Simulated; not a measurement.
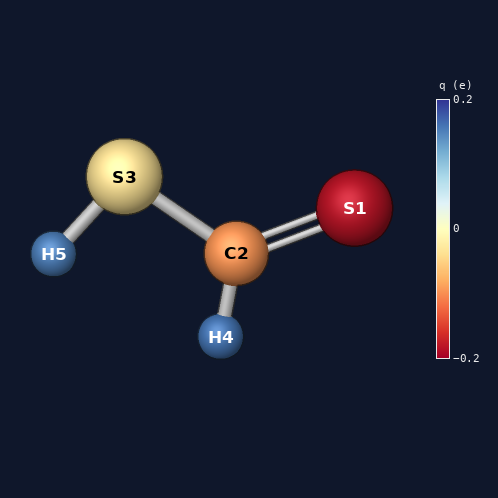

Atoms are coloured by their Mulliken charges. The geometry was computed by an optimisation with PBE0-D4/def2-TZVP. No frequency run is at hand to confirm it as a minimum. Properties computed with RKS PBE0-D4/def2-TZVP.

Which atom carries the highest charge (most positive or least negative)?

Answer. H4 (0.16 e).

And the lowest?

Answer. S1 (−0.18 e).

List the Mulliken charges.

```
atom  value (e)
  S1      −0.18
  C2      −0.09
  S3      −0.03
  H4       0.16
  H5       0.15
```

Mulliken values depend strongly on the basis set and can even reverse the polarity of a bond.

The PBE0-D4/def2-TZVP relaxation behind this (5 atoms in its input) took 10 s of wall time on 2 threads of Arm Neoverse V2. The host was shared with other jobs. The program was a development build.
